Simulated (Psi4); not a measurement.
WO3: energy and gradient calculation

The run: energy and gradient calculation of WO3. Method and program: B3LYP/def2-TZVPP, RKS, core potentials def2 (Psi4 1.11).

The geometry comes from this level: PBE0-D4/def2-TZVP.

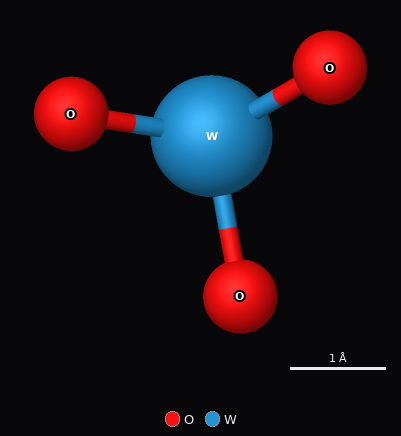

**Figure 1.** The structure (ball-and-stick view, seen at a tilt). Sticks mark near contacts. Bond lengths as drawn: O–W 1.72 Å.

### The input (calc.in)
```
memory 1600 mb

molecule m {
  0 1
  O     -0.237500     0.265200     1.555000
  W     -0.366400    -0.283700    -0.065200
  O      1.071700    -1.143300    -0.433900
  O     -0.412200     1.101500    -1.076300
  units angstrom
  symmetry c1
}

set {
  basis                   def2-TZVPP
  reference               rks
  scf_type                df
  scf_initial_accelerator ediis
}

e, wfn = gradient('b3lyp', return_wfn=True)
print_variables()
```

Launched with:
```bash
psi4 -n 1 calc.in calc.out
```

### Output
```
Psi4 1.11 release

gradient() will perform analytic gradient computation.

   => Loading Basis Set <=

    Name: DEF2-TZVPP
    Role: ORBITAL
    Keyword: BASIS

    !!!  WARNING: ECP capability is in beta. Please check occupations closely.  !!!

         ---------------------------------------------------------
                                   SCF
                              RKS Reference
                        1 Threads,   1525 MiB Core
         ---------------------------------------------------------

  ==> Geometry <==

    Molecular point group: c1
    Full point group: C1

    Geometry (in Angstrom), charge = 0, multiplicity = 1:

       Center              X                  Y                   Z               Mass
    ------------   -----------------  -----------------  -----------------  -----------------
         O            0.023993912817     0.474799559112     1.603621362504    15.994914619570
         W           -0.104906087183    -0.074100440888    -0.016578637496   183.950930920000
         O            1.333193912817    -0.933700440888    -0.385278637496    15.994914619570
         O           -0.150706087183     1.311099559112    -1.027678637496    15.994914619570

  Running in c1 symmetry.

  Rotational constants: A =      0.22146  B =      0.22145  C =      0.13770 [cm^-1]
  Rotational constants: A =   6639.17006  B =   6639.03607  C =   4128.24364 [MHz]
  Nuclear repulsion =  140.368928856597250

  Charge       = 0
  Multiplicity = 1
  Electrons    = 38
  Nalpha       = 19
  Nbeta        = 19

  ==> Algorithm <==

  SCF Algorithm Type is DF.
  DIIS enabled.
  MOM disabled.
  Fractional occupation disabled.
  Guess Type is SAD.
  Energy threshold   = 1.00e-08
  Density threshold  = 1.00e-08
  Integral threshold = 1.00e-12

  ==> Primary Basis <==

  Basis Set: DEF2-TZVPP
    Blend: DEF2-TZVPP
    Number of shells: 49
    Number of basis functions: 149
    Number of Cartesian functions: 179
    Spherical Harmonics?: true
    Max angular momentum: 4

  Core potential: DEF2-TZVPP
    Number of shells: 4
    Number of ECP primitives: 10
    Number of ECP core electrons: 60
    Max angular momentum: 3

  ==> DFT Potential <==

   => LibXC <=

    Version 7.1.2

   => Composite Functional: B3LYP <=

    B3LYP Hyb-GGA Exchange-Correlation Functional

    Deriv               =              1
    GGA                 =           TRUE
    Meta                =          FALSE

    Exchange Hybrid     =           TRUE
    MP2 Hybrid          =          FALSE

   => Exchange Functionals <=

    0.0800   Slater exchange
    0.7200         Becke 88

   => Exact (HF) Exchange <=

    0.2000               HF

   => Correlation Functionals <=

    0.1900   Vosko, Wilk & Nusair (VWN5_RPA)
    0.8100   Lee, Yang & Parr

   => LibXC Density Thresholds  <==

    XC_HYB_GGA_XC_B3LYP:  1.00E-15

   => Molecular Quadrature <=

    Radial Scheme          =       TREUTLER
    Pruning Scheme         =           NONE
    Nuclear Scheme         =       TREUTLER

    Blocking Scheme        =         OCTREE
    BS radius alpha        =              1
    Pruning alpha          =              1
    Radial Points          =             75
    Spherical Points       =            302
    Total Points           =          87596
    Total Blocks           =            725
    Max Points             =            255
    Max Functions          =            145
    Weights Tolerance      =       1.00E-15

   => Loading Basis Set <=

    Name: (DEF2-TZVPP AUX)
    Role: JKFIT
    Keyword: DF_BASIS_SCF

  ==> Integral Setup <==

  DFHelper Memory: AOs need 0.083 GiB; user supplied 0.831 GiB.
  SCF_SUBTYPE=INCORE selected. In-core MEM_DF algorithm will be used.
  Using in-core AOs.

  ==> MemDFJK: Density-Fitted J/K Matrices <==

    J tasked:                   Yes
    K tasked:                   Yes
    wK tasked:                   No
    Memory [MiB]:               851
    Algorithm:                 Core
    Schwarz Cutoff:           1E-12
    Mask sparsity (%):       1.5765
    Fitting Condition:        1E-10

   => Auxiliary Basis Set <=

  Basis Set: (DEF2-TZVPP AUX)
    Blend: DEF2-UNIVERSAL-JKFIT
    Number of shells: 120
    Number of basis functions: 458
    Number of Cartesian functions: 620
    Spherical Harmonics?: true
    Max angular momentum: 6

  Cached 100.0% of DFT collocation blocks in 0.286 [GiB].

  Minimum eigenvalue in the overlap matrix is 2.3799093974E-03.
  Reciprocal condition number of the overlap matrix is 4.7479485702E-04.
    Using symmetric orthogonalization.

  ==> Pre-Iterations <==

  SCF Guess: Superposition of Atomic Densities via on-the-fly atomic UHF (no occupation information).

   -------------------------
    Irrep   Nso     Nmo
   -------------------------
     A        149     149
   -------------------------
    Total     149     149
   -------------------------

  ==> Iterations <==

                           Total Energy        Delta E     RMS |[F,P]|

   @DF-RKS iter SAD:  -291.78444953146334   -2.91784e+02   0.00000e+00
   @DF-RKS iter   1:  -291.70992157789533    7.45280e-02   1.20326e-02 DIIS/EDIIS
   @DF-RKS iter   2:  -278.16169019702011    1.35482e+01   3.65961e-02 DIIS/EDIIS
   @DF-RKS iter   3:  -292.70958417709267   -1.45479e+01   6.06275e-03 DIIS/EDIIS
   @DF-RKS iter   4:  -292.93324814771620   -2.23664e-01   2.18124e-03 DIIS/EDIIS
   @DF-RKS iter   5:  -292.94983626043847   -1.65881e-02   1.68676e-03 DIIS/EDIIS
   @DF-RKS iter   6:  -292.96836760594579   -1.85313e-02   8.22678e-04 DIIS/EDIIS
   @DF-RKS iter   7:  -292.97369540045867   -5.32779e-03   1.39258e-04 DIIS/EDIIS
   @DF-RKS iter   8:  -292.97384483709635   -1.49437e-04   6.25459e-05 DIIS
   @DF-RKS iter   9:  -292.97387021180845   -2.53747e-05   3.09593e-05 DIIS
   @DF-RKS iter  10:  -292.97387805765169   -7.84584e-06   6.70541e-06 DIIS
   @DF-RKS iter  11:  -292.97387847333846   -4.15687e-07   9.87653e-07 DIIS
   @DF-RKS iter  12:  -292.97387848355595   -1.02175e-08   9.48332e-08 DIIS
   @DF-RKS iter  13:  -292.97387848373882   -1.82865e-10   3.74227e-08 DIIS
   @DF-RKS iter  14:  -292.97387848375405   -1.52340e-11   4.95488e-09 DIIS
  Energy and wave function converged.

  ==> Post-Iterations <==

   Electrons on quadrature grid:
      Ntotal   =   38.0000193454 ; deviation = 1.935e-05

    Orbital Energies [Eh]
    ---------------------

    Doubly Occupied:

       1A    -19.152888     2A    -19.152881     3A    -19.152862
       4A     -3.075098     5A     -1.731144     6A     -1.731135
       7A     -1.728497     8A     -0.943827     9A     -0.924205
      10A     -0.924193    11A     -0.437902    12A     -0.437898
      13A     -0.416663    14A     -0.415084    15A     -0.415069
      16A     -0.358885    17A     -0.328880    18A     -0.328877
      19A     -0.318781

    Virtual:

      20A     -0.192192    21A     -0.083833    22A     -0.083824
      23A     -0.016529    24A      0.010628    25A      0.010631
      26A      0.065631    27A      0.097336    28A      0.097337
      29A      0.165672    30A      0.205408    31A      0.205412
      32A      0.207061    33A      0.231534    34A      0.231535
      35A      0.364635    36A      0.436144    37A      0.436152
      38A      0.519702    39A      0.526984    40A      0.526988
      41A      0.540868    42A      0.577866    43A      0.578958
      44A      0.578960    45A      0.632134    46A      0.632142
      47A      0.640435    48A      0.707797    49A      0.707808
      50A      0.750062    51A      0.820521    52A      0.820535
      53A      0.840997    54A      0.918589    55A      0.918599
      56A      0.954577    57A      1.029117    58A      1.029125
      59A      1.216671    60A      1.282332    61A      1.364150
      62A      1.364164    63A      1.411775    64A      1.436562
      65A      1.436567    66A      1.498651    67A      1.498653
      68A      1.671354    69A      1.744154    70A      1.744163
      71A      1.744327    72A      1.810414    73A      1.900344
      74A      1.916073    75A      1.916090    76A      2.057157
      77A      2.057194    78A      2.143871    79A      2.152576
      80A      2.152588    81A      2.182398    82A      2.182416
      83A      2.208053    84A      2.290950    85A      2.311428
      86A      2.311437    87A      2.326515    88A      2.338632
      89A      2.338650    90A      2.378236    91A      2.444669
      92A      2.444679    93A      2.471408    94A      2.877004
      95A      2.886511    96A      2.886545    97A      2.912484
      98A      2.912515    99A      2.924132   100A      3.051107
     101A      3.051134   102A      3.175523   103A      3.688673
     104A      3.938110   105A      3.938130   106A      5.101082
     107A      5.103847   108A      5.103885   109A      5.117828
     110A      5.118159   111A      5.130490   112A      5.151763
     113A      5.161521   114A      5.161535   115A      5.175744
     116A      5.208757   117A      5.208818   118A      5.306477
     119A      5.306485   120A      5.333601   121A      5.399993
     122A      5.400144   123A      5.521068   124A      5.575449
     125A      5.575540   126A      5.740815   127A      6.231144
     128A      6.255245   129A      6.255420   130A      6.329584
     131A      6.329634   132A      6.338339   133A      6.689956
     134A      6.702056   135A      6.702208   136A      6.725043
     137A      6.725280   138A      6.739726   139A      6.739776
     140A      6.783610   141A      6.849297   142A     41.743307
     143A     43.334909   144A     43.521268   145A     43.521375
     146A     44.689861   147A     44.690143   148A     70.121040
     149A    581.852004

    Final Occupation by Irrep:
              A
    DOCC [    19 ]
    NA   [    19 ]
    NB   [    19 ]

  @DF-RKS Final Energy:  -292.97387848375405

   => Energetics <=

    Nuclear Repulsion Energy =            140.3689288565972504
    One-Electron Energy =                -703.3791454109806409
    Two-Electron Energy =                 297.0883576227808476
    DFT Exchange-Correlation Energy =     -27.0520195521514566
    Empirical Dispersion Energy =           0.0000000000000000
    VV10 Nonlocal Energy =                  0.0000000000000000
    Total Energy =                       -292.9738784837540493

Computation Completed

Properties will be evaluated at   0.000000,   0.000000,   0.000000 [a0]

Properties computed using the SCF density matrix

 Multipole Moments:

 ------------------------------------------------------------------------------------
     Multipole            Electronic (a.u.)      Nuclear  (a.u.)        Total (a.u.)
 ------------------------------------------------------------------------------------

 L = 1.  Multiply by 2.5417464519 to convert [e a0] to [Debye]
 Dipole X            :        -17.2588564           15.4639477           -1.7949087
 Dipole Y            :        -12.1908511           10.9229633           -1.2678878
 Dipole Z            :         -2.7273928            2.4438161           -0.2835767
 Magnitude           :                                                    2.2157736

 ------------------------------------------------------------------------------------

	total time  =          7 seconds =       0.12 minutes

         ------------------------------------------------------------
                                   SCF GRAD
         ------------------------------------------------------------

  ==> Geometry <==

    Molecular point group: c1
    Full point group: C1

    Geometry (in Angstrom), charge = 0, multiplicity = 1:

       Center              X                  Y                   Z               Mass
    ------------   -----------------  -----------------  -----------------  -----------------
         O            0.023993912817     0.474799559112     1.603621362504    15.994914619570
         W           -0.104906087183    -0.074100440888    -0.016578637496   183.950930920000
         O            1.333193912817    -0.933700440888    -0.385278637496    15.994914619570
         O           -0.150706087183     1.311099559112    -1.027678637496    15.994914619570

  Nuclear repulsion =  140.368928856597250

  ==> Basis Set <==

  Basis Set: DEF2-TZVPP
    Blend: DEF2-TZVPP
    Number of shells: 49
    Number of basis functions: 149
    Number of Cartesian functions: 179
    Spherical Harmonics?: true
    Max angular momentum: 4

  Core potential: DEF2-TZVPP
    Number of shells: 4
    Number of ECP primitives: 10
    Number of ECP core electrons: 60
    Max angular momentum: 3

  ==> DFJKGrad: Density-Fitted SCF Gradients <==

    Gradient:                    1
    J tasked:                  Yes
    K tasked:                  Yes
    wK tasked:                  No
    Integrals threads:           1
    Memory [MiB]:             1144
    Schwarz Cutoff:          1E-12
    Fitting Condition:       1E-10

   => Auxiliary Basis Set <=

  Basis Set: (DEF2-TZVPP AUX)
    Blend: DEF2-UNIVERSAL-JKFIT
    Number of shells: 120
    Number of basis functions: 458
    Number of Cartesian functions: 620
    Spherical Harmonics?: true
    Max angular momentum: 6

  ==> DFT Potential <==

   => LibXC <=

    Version 7.1.2

   => Composite Functional: B3LYP <=

    B3LYP Hyb-GGA Exchange-Correlation Functional

    Deriv               =              1
    GGA                 =           TRUE
    Meta                =          FALSE

    Exchange Hybrid     =           TRUE
    MP2 Hybrid          =          FALSE

   => Exchange Functionals <=

    0.0800   Slater exchange
    0.7200         Becke 88

   => Exact (HF) Exchange <=

    0.2000               HF

   => Correlation Functionals <=

    0.1900   Vosko, Wilk & Nusair (VWN5_RPA)
    0.8100   Lee, Yang & Parr

   => LibXC Density Thresholds  <==

    XC_HYB_GGA_XC_B3LYP:  1.00E-15

   => Molecular Quadrature <=

    Radial Scheme          =       TREUTLER
    Pruning Scheme         =           NONE
    Nuclear Scheme         =       TREUTLER

    Blocking Scheme        =         OCTREE
    BS radius alpha        =              1
    Pruning alpha          =              1
    Radial Points          =             75
    Spherical Points       =            302
    Total Points           =          87596
    Total Blocks           =            725
    Max Points             =            255
    Max Functions          =            145
    Weights Tolerance      =       1.00E-15

  -Total Gradient:
     Atom            X                  Y                   Z
    ------   -----------------  -----------------  -----------------
       1       -0.001028940395    -0.003941143891    -0.010737162851
       2        0.010447615758     0.007326831725     0.001709870052
       3       -0.009732286774     0.005640705361     0.002681621776
       4        0.000188787690    -0.008907565808     0.006762187482

	total time  =          3 seconds =       0.05 minutes

  Variable Map:
  ----------------------------------------------------------------------------
  "CURRENT ENERGY"              =>    -292.973878483754
  "CURRENT REFERENCE ENERGY"    =>    -292.973878483754
  "DD SOLVATION ENERGY"         =>       0.000000000000
  "DFT FUNCTIONAL TOTAL ENERGY" =>    -292.973878483754
  "DFT TOTAL ENERGY"            =>    -292.973878483754
  "DFT VV10 ENERGY"             =>       0.000000000000
  "DFT XC ENERGY"               =>     -27.052019552151
  "GRID ELECTRONS ALPHA"        =>      19.000009672709
  "GRID ELECTRONS BETA"         =>      19.000009672709
  "GRID ELECTRONS TOTAL"        =>      38.000019345417
  "NUCLEAR REPULSION ENERGY"    =>     140.368928856597
  "ONE-ELECTRON ENERGY"         =>    -703.379145410981
  "PCM POLARIZATION ENERGY"     =>       0.000000000000
  "PE ENERGY"                   =>       0.000000000000
  "SCF ITERATION ENERGY"        =>    -292.973878483754
  "SCF ITERATIONS"              =>      14.000000000000
  "SCF TOTAL ENERGY"            =>    -292.973878483754
  "TWO-ELECTRON ENERGY"         =>     297.088357622781
  "XC GRID RADIAL POINTS"       =>      75.000000000000
  "XC GRID SPHERICAL POINTS"    =>     302.000000000000
  "XC GRID TOTAL POINTS"        =>   87596.000000000000

  Array Variable Map:
  ----------------------------------------------------------------------------
  "CURRENT DIPOLE"              =>      -1.794908745928 ... -0.283576741418 1 by 3
  "CURRENT GRADIENT"            =>      -0.001028940395 ... 0.006762187482 4 by 3
  "DFT TOTAL GRADIENT"          =>      -0.001028940395 ... 0.006762187482 4 by 3
  "SCF DIPOLE"                  =>      -1.794908745928 ... -0.283576741418 1 by 3
  "SCF TOTAL ENERGIES"          =>    -291.784449531463 ... -292.973878483754 1 by 15
  "SCF TOTAL GRADIENT"          =>      -0.001028940395 ... 0.006762187482 4 by 3

    Psi4 run time: 0:00:09.94
```

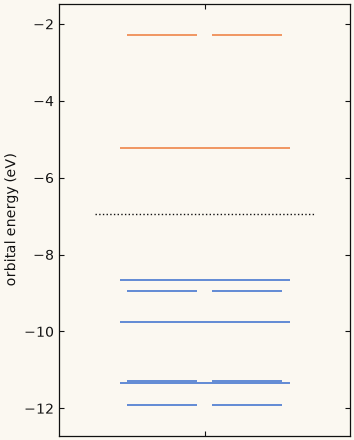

**Figure 2.** Orbital energies near the frontier; the dotted line parts filled from empty levels, and levels within 0.02 eV of each other stand side by side. Highest filled −8.67 eV, lowest empty −5.23 eV, 3.44 eV apart.

### Summary

```tsv
quantity	value
outcome	converged
total energy	−292.973878 hartree
basis functions	149
largest force	0.662 eV/Å
HOMO	−8.67 eV
LUMO	−5.23 eV
dipole moment	5.63 D
hardware	1 thread of Intel Xeon (Sapphire Rapids), 16 GiB of memory available, shared host
wall time	11 s
peak memory	0.61 GiB
```
